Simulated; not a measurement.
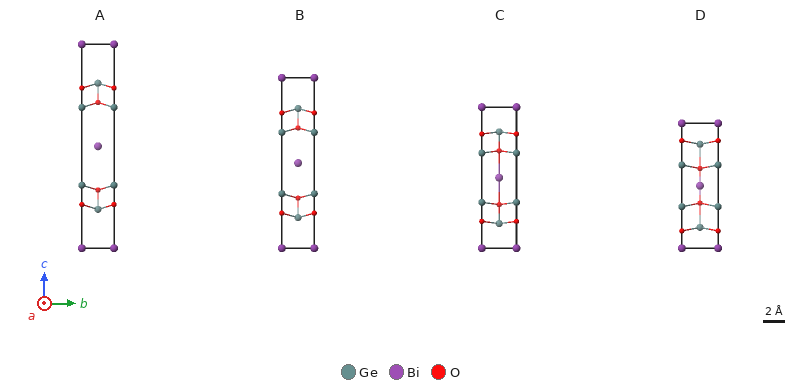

4 geometries from one relaxation of solid Ge₂BiO₂ (a generated structure, set up in I4/mmm) (coarse preliminary run), in shuffled order. A ball-and-stick model of the conventional cell (2 times the calculation's cell), seen along the a axis. Lengths and directions refer to the drawn axes.

Method: DFT PBE, scalar-relativistic, plane waves, PAW. Settings: plane-wave cutoff 420 eV; k-point mesh 6 × 6 × 6; occupations gaussian; smearing width 0.1 eV; no spin polarisation; cell and atoms relaxed; force threshold 0.04 eV/Å; at most 70 steps.

Put them in the order of the run, from the start to the converged end.

Answer. D, C, B, A. They are steps 0, 6, 16, 29, at +1819 meV per atom, +156 meV per atom, +32.1 meV per atom relative to the last. After 24 accepted moves (29 points after the start) the energy has fallen by 1819 meV per atom. Largest force component: 15 eV/Å at the start, 0.002 eV/Å at the end. The pressure goes from 40.44 to 0.07 GPa. The line search rejected the trial step at point 9 of the run. At 4 points the geometry stayed and the basis and grid were re-selected for the new cell (energy shift of 39.9 meV per atom at most each time). The largest moves relative to the cell, 1.54 Å, are those of O atoms. By element the largest moves are O 1.54 Å, Ge 0.48 Å. Bi stays in place. The drawn cell changes as follows: a = b 3.624 → 3.218 Å (−11.2 %), c 12.468 → 20.358 Å (+63.3 %); the volume changes by +28.7 %. Near-neighbour distances that change, for instance: Bi–O 1.729 → 4.367 Å, Ge–O 2.423 → 1.933 Å, Ge–O 2.587 → 2.327 Å. Bonds break, among them: Bi–O (1.73 → 4.37 Å). The space group stays I4/mmm (No. 139).

Limits of the set-up: layers or molecules are held without a dispersion correction, so their spacing is unreliable.

Run time: the PBE cell relaxation behind this (5 atoms in its input) took 5.6 min (wall time) on one thread of Intel Xeon at 2.5 GHz (Skylake/Cascade Lake), with a peak memory of 0.45 GiB. The command was `dft run input.yaml --threads 1 --pin off --max-ram 2560MiB --backend cpu --events-out ev --progress --plain --runs-dir out`. The host was shared, so the time is rough. The program was a development build.
